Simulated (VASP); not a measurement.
# A VASP study of PbAu2 (r2SCAN + rVV10): structure first, properties next, part 2 of 5

What structure and properties does r2SCAN + rVV10 give PbAu2, and how near are they to the measured ones? The start is a cell from a database of measured crystal structures.

VASP 6.6.1; r2SCAN with rVV10; plane waves and PAW (Pb_d, Au).

So far: Set-up; Relaxing cell and atoms (r2SCAN + rVV10).

The database entry behind the starting cell is an old determination (1934), so it need not match the best structure at ambient conditions.

## 2. Relaxing cell and atoms (r2SCAN + rVV10) (continued)

From OUTCAR (step 2):

```text
ion  position               nearest neighbor table
   1  0.000  0.000  0.000-   3 3.29   5 3.29   3 3.29   5 3.29   4 3.29   6 3.29   4 3.29   6 3.29
                             6 3.29   3 3.29   5 3.29   4 3.29   2 3.43   2 3.43   2 3.43   2 3.43
   2  0.250  0.250  0.250-   4 3.29   6 3.29   4 3.29   6 3.29   3 3.29   5 3.29   3 3.29   5 3.29
                             3 3.29   5 3.29   4 3.29   6 3.29   1 3.43   1 3.43   1 3.43   1 3.43
   3  0.625  0.625  0.625-   4 2.80   5 2.80   6 2.80   5 2.80   6 2.80   4 2.80   1 3.29   2 3.29
                             1 3.29   2 3.29   1 3.29   2 3.29
   4  0.125  0.625  0.625-   3 2.80   5 2.80   6 2.80   3 2.80   5 2.80   6 2.80   2 3.29   2 3.29
                             1 3.29   1 3.29   2 3.29   1 3.29
   5  0.625  0.625  0.125-   3 2.80   3 2.80   4 2.80   6 2.80   6 2.80   4 2.80   1 3.29   2 3.29
                             1 3.29   2 3.29   1 3.29   2 3.29
   6  0.625  0.125  0.625-   3 2.80   5 2.80   3 2.80   4 2.80   5 2.80   4 2.80   2 3.29   2 3.29
                             1 3.29   1 3.29   1 3.29   2 3.29

  LATTYP: Found a face centered cubic cell.
 ALAT       =     7.9270000000

 Subroutine GETGRP returns: Found 48 space group operations
 (whereof 24 operations were pure point group operations)

The static configuration has the point symmetry T_d .
 The point group associated with its full space group is O_h .

 Found     10 irreducible k-points:

   k-points           NKPTS =     10   k-points in BZ     NKDIM =     10   number of bands    NBANDS=     44

   dimension x,y,z NGX =    40 NGY =   40 NGZ =   40
   dimension x,y,z NGXF=    80 NGYF=   80 NGZF=   80

   ENCUT  =  400.0 eV  29.40 Ry    5.42 a.u.   9.14  9.14  9.14*2*pi/ulx,y,z

   NELECT =      72.0000    total number of electrons

 k-points in reciprocal lattice and weights: Automatic mesh
   0.00000000  0.00000000  0.00000000       0.008
   0.20000000  0.00000000  0.00000000       0.064
   0.40000000  0.00000000  0.00000000       0.064
   0.20000000  0.20000000  0.00000000       0.048
   0.40000000  0.20000000  0.00000000       0.192
  -0.40000000  0.20000000  0.00000000       0.192
  -0.20000000  0.20000000  0.00000000       0.096
   0.40000000  0.40000000  0.00000000       0.048
  -0.40000000  0.40000000  0.00000000       0.096
  -0.40000000  0.40000000  0.20000000       0.192

 average (electrostatic) potential at core
       1 -95.2006       2 -95.2006       3 -70.5834       4 -70.5834       5 -70.5834
       6 -70.5834

 E-fermi :   7.9674

 k-point     1 :       0.0000    0.0000    0.0000
  band No.  band energies     occupation
    ...
     32       6.5594      2.00000
     33       6.5594      2.00000
     34       7.3429      2.00009
     35       7.3429      2.00009
     36       7.3429      2.00009
     37       8.7498     -0.00000
     38       9.5713     -0.00000
     39       9.5713     -0.00000
     40       9.5713     -0.00000
     41      11.2760     -0.00000
    ...

 k-point     2 :       0.2000    0.0000    0.0000
  band No.  band energies     occupation
    ...
     32       5.8663      2.00000
     33       6.5592      2.00000
     34       7.1213      2.00000
     35       7.6212      2.03441
     36       7.6212      2.03441
     37       8.3990     -0.00928
     38       9.3693     -0.00000
     39       9.3693     -0.00000
     40      11.0792     -0.00000
     41      11.0792     -0.00000
    ...

 k-point     3 :       0.4000    0.0000    0.0000
  band No.  band energies     occupation
    ...
     32       5.1401      2.00000
     33       6.1808      2.00000
     34       6.5591      2.00000
     35       7.2910      2.00002
     36       7.2910      2.00002
     37       9.5194     -0.00000
     38       9.5194     -0.00000
     39       9.5411     -0.00000
     40      12.2249      0.00000
     41      12.2249      0.00000
    ...

  Total       -0.0064194     -0.0064194     -0.0064194     -0.0000000     -0.0000000      0.0000000
  in kB       -0.0802576     -0.0802576     -0.0802576     -0.0000000     -0.0000000      0.0000000
  external PRESSURE =      -0.0802576 kB  Pullay stress =       0.0000000 kB

  energy-cutoff  :      400.00
  volume of cell :      128.15
      direct lattice vectors                 reciprocal lattice vectors
     0.000000000  4.001567337  4.001567337    -0.124951040  0.124951040  0.124951040
     4.001567337  0.000000000  4.001567337     0.124951040 -0.124951040  0.124951040
     4.001567337  4.001567337  0.000000000     0.124951040  0.124951040 -0.124951040

 POSITION                                       TOTAL-FORCE (eV/Angst)
 -----------------------------------------------------------------------------------
      0.00000      0.00000      0.00000        -0.000000     -0.000000     -0.000000
      2.00078      2.00078      2.00078         0.000000      0.000000      0.000000
      5.00196      5.00196      5.00196         0.000000     -0.000000      0.000000
      5.00196      3.00118      3.00118         0.000000     -0.000000      0.000000
      3.00118      3.00118      5.00196         0.000000     -0.000000      0.000000
      3.00118      5.00196      3.00118         0.000000     -0.000000      0.000000
 -----------------------------------------------------------------------------------
    total drift:                                0.000000      0.000000      0.000000

  FREE ENERGIE OF THE ION-ELECTRON SYSTEM (eV)
  ---------------------------------------------------
  free  energy   TOTEN  =      -313.6678841205 eV

  energy  without entropy=     -313.6845214630  energy(sigma->0) =     -313.67342990

 reached required accuracy - stopping structural energy minimisation

 total charge
# of ion       s       p       d       tot
------------------------------------------
    1        1.414   0.664   9.814  11.892
    2        1.414   0.664   9.814  11.892
    3        0.595   0.321   8.764   9.680
    4        0.595   0.321   8.764   9.680
    5        0.595   0.321   8.764   9.680
    6        0.595   0.321   8.764   9.680
--------------------------------------------------
tot          5.208   2.613  54.684  62.505

[... 3 further parts left out ...]
```

CONTCAR:

```
PbAu2
   1.00000000000000
     0.0000000000000000    4.0015673367992166    4.0015673367992166
     4.0015673367992166    0.0000000000000000    4.0015673367992166
     4.0015673367992166    4.0015673367992166    0.0000000000000000
  Pb              Au
     2     4
Direct
     0.0000000000000000    0.0000000000000000    0.0000000000000000
     0.2500000000000000    0.2500000000000000    0.2500000000000000
     0.6250000000000000    0.6250000000000000    0.6250000000000000
     0.1250000000000000    0.6250000000000000    0.6250000000000000
     0.6250000000000000    0.6250000000000000    0.1250000000000000
     0.6250000000000000    0.1250000000000000    0.6250000000000000
```

This mesh shows a gap, but another run on the same cell finds none, so it misses the points where the bands meet. The PAW data sets were made with PBE, which is usual practice but a small mismatch for other functionals. The run keeps the 48 symmetry operations of its start, so it cannot find a distortion of lower symmetry.

Relaxation path:

```
step  energy less that of the first step (eV)  largest force (eV/Å)  pressure (GPa)  volume (Å³)
   1                                   0.0000                0.0000            3.29       124.53
   2                                   0.0075                0.0000           -3.15       132.37
   3                                  -0.0359                0.0000           -0.01       128.15
```

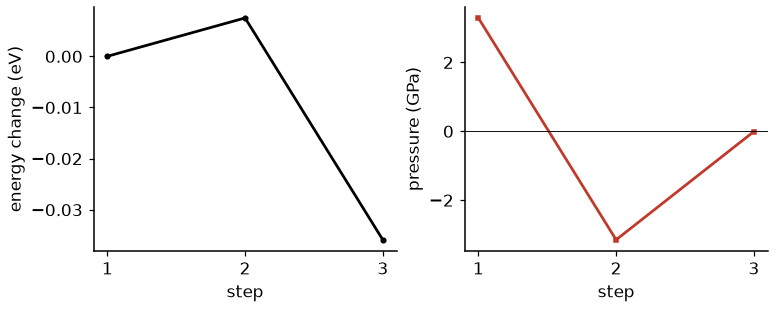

Energy and pressure along the relaxation.

```
conventional cell, symmetrised  before  after  change
                         a (Å)   7.927  8.003  +1.0 %
                         b (Å)   7.927  8.003  +1.0 %
                         c (Å)   7.927  8.003  +1.0 %
              volume (Å³/atom)   20.75  21.36  +2.9 %
```

The relaxed structure:

```cif
data_structure
_symmetry_space_group_name_H-M 'P 1'
_symmetry_Int_Tables_number 1
_cell_length_a 5.6591
_cell_length_b 5.6591
_cell_length_c 5.6591
_cell_angle_alpha 60.000
_cell_angle_beta 60.000
_cell_angle_gamma 60.000
_cell_volume 128.15
loop_
_atom_site_label
_atom_site_type_symbol
_atom_site_fract_x
_atom_site_fract_y
_atom_site_fract_z
_atom_site_occupancy
Pb1 Pb 0.00000 0.00000 0.00000 1
Pb2 Pb 0.25000 0.25000 0.25000 1
Au3 Au 0.62500 0.62500 0.62500 1
Au4 Au 0.12500 0.62500 0.62500 1
Au5 Au 0.62500 0.62500 0.12500 1
Au6 Au 0.62500 0.12500 0.62500 1
```

Numbers from this step:

| Property | Result |
| --- | --- |
| electrons | 72 |
| bands | 44 |
| irreducible k points | 10 |
| symmetry operations | 48 |
| free energy (TOTEN) | -313.6679 eV |
| energy at zero smearing | -313.6734 eV |
| Fermi energy | 7.967 eV |
| pressure | -0.008026 GPa |
| SCF cycles over all ionic steps | 33 |

It ends with forces that vanish by symmetry and a pressure of -0.01 GPa. The volume lies +2.9 % from that of the database's start.

## 3. Second relaxation

The basis stayed that of the start cell while the cell moved. A rerun from the cell reached resets it; the error of the finite cutoff stays.

INCAR reads:

```
SYSTEM = PbAu2
PREC = Accurate
ENCUT = 400
EDIFF = 1E-06
NELM = 100
ISMEAR = 1
SIGMA = 0.2
LREAL = .FALSE.
ALGO = Normal
METAGGA = R2SCAN
LUSE_VDW = .TRUE.
IVDW_NL = 2
BPARAM = 11.95
CPARAM = 0.0093
LASPH = .TRUE.
NBANDS = 44
LORBIT = 11
LWAVE = .FALSE.
LCHARG = .FALSE.
KPAR = 4
IBRION = 2
NSW = 60
ISIF = 3
EDIFFG = -0.01
```

POSCAR reads:

```
PbAu2
1.0
    0.0000000000      4.0015673368      4.0015673368
    4.0015673368      0.0000000000      4.0015673368
    4.0015673368      4.0015673368      0.0000000000
Pb Au
2 4
Direct
    0.0000000000      0.0000000000      0.0000000000
    0.2500000000      0.2500000000      0.2500000000
    0.6250000000      0.6250000000      0.6250000000
    0.1250000000      0.6250000000      0.6250000000
    0.6250000000      0.6250000000      0.1250000000
    0.6250000000      0.1250000000      0.6250000000
```

KPOINTS reads:

```
Automatic mesh
0
Gamma
5 5 5
0 0 0
```

Potentials, in the order of the species: Pb_d and Au (PBE family, release 64).

The run is started by

```sh
> mpirun -np 4 vasp_std
```

Log:

```text
[banner, memory and clock lines left out]
running    4 mpi-ranks, on    1 nodes
 distrk:  each k-point on    1 cores,    4 groups
 distr:  one band on    1 cores,    1 groups

 POSCAR found type information on POSCAR PbAu
 POSCAR found :  2 types and       6 ions
 [... a notice as in an earlier step ...]

 [... a notice as in an earlier step ...]

 LDA part: xc-table for (None), standard interpolation
 POSCAR, INCAR and KPOINTS ok, starting setup
 FFT: planning ... GRIDC
 FFT: planning ... GRID_SOFT
 FFT: planning ... GRID
 WAVECAR not read
 entering main loop
       N       E                     dE             d eps       ncg     rms          rms(c)
Total rVV10 correction in eV:      1.6744090    82.3488220
Total rVV10 correction in eV:      1.6744090    82.3488220
Total rVV10 correction in eV:      1.6744090    82.3488220
Total rVV10 correction in eV:      1.6744090    82.3488220
DAV:   1     0.415858337645E+03    0.41586E+03   -0.30038E+04   880   0.158E+03
DAV:   2    -0.262495406123E+03   -0.67835E+03   -0.65196E+03   948   0.448E+02
DAV:   3    -0.333785817044E+03   -0.71290E+02   -0.68702E+02   980   0.167E+02
DAV:   4    -0.336979116231E+03   -0.31933E+01   -0.31537E+01  1088   0.333E+01
DAV:   5    -0.337116723900E+03   -0.13761E+00   -0.13754E+00  1228   0.737E+00    0.150E+01
Total rVV10 correction in eV:      1.6011443    82.3488225
Total rVV10 correction in eV:      1.6011443    82.3488225
Total rVV10 correction in eV:      1.6011443    82.3488225
Total rVV10 correction in eV:      1.6011443    82.3488225
DAV:   6    -0.313876837840E+03    0.23240E+02   -0.21779E+01   940   0.345E+01    0.131E+01
Total rVV10 correction in eV:      1.6077508    82.3488225
Total rVV10 correction in eV:      1.6077508    82.3488225
Total rVV10 correction in eV:      1.6077508    82.3488225
Total rVV10 correction in eV:      1.6077508    82.3488225
DAV:   7    -0.313683832215E+03    0.19301E+00   -0.76810E-01  1040   0.551E+00    0.749E+00
Total rVV10 correction in eV:      1.6029641    82.3488225
Total rVV10 correction in eV:      1.6029641    82.3488225
Total rVV10 correction in eV:      1.6029641    82.3488225
Total rVV10 correction in eV:      1.6029641    82.3488225
DAV:   8    -0.313683577531E+03    0.25468E-03   -0.36779E-01   952   0.333E+00    0.773E-01
Total rVV10 correction in eV:      1.5969393    82.3488225
Total rVV10 correction in eV:      1.5969393    82.3488225
Total rVV10 correction in eV:      1.5969393    82.3488225
Total rVV10 correction in eV:      1.5969393    82.3488225
DAV:   9    -0.313670257208E+03    0.13320E-01   -0.61500E-02   988   0.156E+00    0.175E-01
Total rVV10 correction in eV:      1.5961633    82.3488225
Total rVV10 correction in eV:      1.5961633    82.3488225
Total rVV10 correction in eV:      1.5961633    82.3488225
Total rVV10 correction in eV:      1.5961633    82.3488225
DAV:  10    -0.313670819782E+03   -0.56257E-03   -0.36894E-03  1016   0.295E-01    0.854E-02
Total rVV10 correction in eV:      1.5953922    82.3488225
Total rVV10 correction in eV:      1.5953922    82.3488225
Total rVV10 correction in eV:      1.5953922    82.3488225
Total rVV10 correction in eV:      1.5953922    82.3488225
DAV:  11    -0.313670950511E+03   -0.13073E-03   -0.72546E-04  1036   0.200E-01    0.381E-02
Total rVV10 correction in eV:      1.5954161    82.3488225
Total rVV10 correction in eV:      1.5954161    82.3488225
Total rVV10 correction in eV:      1.5954161    82.3488225
Total rVV10 correction in eV:      1.5954161    82.3488225
DAV:  12    -0.313670951719E+03   -0.12075E-05   -0.40376E-05  1228   0.414E-02    0.128E-02
Total rVV10 correction in eV:      1.5954976    82.3488225
Total rVV10 correction in eV:      1.5954976    82.3488225
Total rVV10 correction in eV:      1.5954976    82.3488225
Total rVV10 correction in eV:      1.5954976    82.3488225
DAV:  13    -0.313670945335E+03    0.63844E-05   -0.15336E-05   952   0.283E-02    0.160E-03
Total rVV10 correction in eV:      1.5954902    82.3488225
Total rVV10 correction in eV:      1.5954902    82.3488225
Total rVV10 correction in eV:      1.5954902    82.3488225
Total rVV10 correction in eV:      1.5954902    82.3488225
DAV:  14    -0.313670944810E+03    0.52470E-06   -0.56604E-07   500   0.531E-03
Total rVV10 correction in eV:      1.5954852    82.3488225
Total rVV10 correction in eV:      1.5954852    82.3488225
Total rVV10 correction in eV:      1.5954852    82.3488225
Total rVV10 correction in eV:      1.5954852    82.3488225
Total rVV10 correction in eV:      1.5954895    82.3488225
Total rVV10 correction in eV:      1.5954895    82.3488225
Total rVV10 correction in eV:      1.5954895    82.3488225
Total rVV10 correction in eV:      1.5954895    82.3488225
   1 F= -.31367094E+03 E0= -.31367649E+03  d E =-.313671E+03
 curvature:   0.00 expect dE= 0.000E+00 dE for cont linesearch  0.000E+00
 trial: gam= 0.00000 g(F)=  0.398E-48 g(S)=  0.265E-04 ort = 0.000E+00 (trialstep = 0.100E+01)
 search vector abs. value=  0.265E-04
 reached required accuracy - stopping structural energy minimisation
```

Elapsed: 83 s, on 4 MPI ranks of Intel Xeon 6975P-C (Granite Rapids), shared host; peak memory 2 GiB; 5.5 min of CPU time.

From OUTCAR (step 3):

```text
  LATTYP: Found a face centered cubic cell.
 ALAT       =     8.0031346736

 Found     10 irreducible k-points:

   ENCUT  =  400.0 eV  29.40 Ry    5.42 a.u.   9.23  9.23  9.23*2*pi/ulx,y,z

   NELECT =      72.0000    total number of electrons

 E-fermi :   7.9674

 k-point     1 :       0.0000    0.0000    0.0000
  band No.  band energies     occupation
    ...
     32       6.5593      2.00000
     33       6.5593      2.00000
     34       7.3429      2.00009
     35       7.3429      2.00009
     36       7.3429      2.00009
     37       8.7500     -0.00000
     38       9.5713     -0.00000
     39       9.5713     -0.00000
     40       9.5713     -0.00000
     41      11.2760     -0.00000
    ...

 k-point     2 :       0.2000    0.0000    0.0000
  band No.  band energies     occupation
    ...
     32       5.8663      2.00000
     33       6.5591      2.00000
     34       7.1215      2.00000
     35       7.6211      2.03439
     36       7.6211      2.03439
     37       8.3991     -0.00927
     38       9.3692     -0.00000
     39       9.3692     -0.00000
     40      11.0792     -0.00000
     41      11.0792     -0.00000
    ...

  Total        0.0331593      0.0331593      0.0331593      0.0000000      0.0000000      0.0000000
  in kB        0.4145675      0.4145675      0.4145675      0.0000000      0.0000000      0.0000000
  external PRESSURE =       0.4145675 kB  Pullay stress =       0.0000000 kB

 POSITION                                       TOTAL-FORCE (eV/Angst)
 -----------------------------------------------------------------------------------
      0.00000      0.00000      0.00000         0.000000      0.000000      0.000000
      2.00078      2.00078      2.00078        -0.000000     -0.000000     -0.000000
      5.00196      5.00196      5.00196        -0.000000      0.000000      0.000000
      5.00196      3.00118      3.00118        -0.000000      0.000000      0.000000
      3.00118      3.00118      5.00196        -0.000000      0.000000      0.000000
      3.00118      5.00196      3.00118        -0.000000      0.000000      0.000000
 -----------------------------------------------------------------------------------
    total drift:                                0.000000      0.000000      0.000000

  FREE ENERGIE OF THE ION-ELECTRON SYSTEM (eV)
  ---------------------------------------------------
  free  energy   TOTEN  =      -313.6709448098 eV

  energy  without entropy=     -313.6875834343  energy(sigma->0) =     -313.67649102

[... 8 parts as in an earlier step ...]

[... 6 further parts left out ...]
```

Little changed from the start: no atom moved by 0.005 Å and no cell edge by 0.1 %.

This step gave:

| Property | Result |
| --- | --- |
| free energy (TOTEN) | -313.6709 eV |
| energy at zero smearing | -313.6765 eV |
| pressure | 0.04146 GPa |
| SCF cycles over all ionic steps | 14 |

It ends with forces that vanish by symmetry and a pressure of 0.04 GPa. The volume moved by under 0.01 %: the run met its threshold at the first step.

(Part 2 of 5 ends here.)

[Lines on the potential files, build, host, timing and source positions are cut from VASP's logs without a mark.]

[Logs are printed without paths, hosts, clocks, repeated set-up lines and the standing remarks that a program may print on its own settings, such as how far it seeks lower states.]

[Hosts, paths, dates, database ids (printed as entryN), source tags and the programs' standing remarks are cut or masked in the printed files.]

[A measured line is paired with the nearest computed mode of its activity, which favours agreement.]

[In band tables of VASP the shares of atoms and orbitals are scaled to a sum of 1 inside the atoms' spheres.]
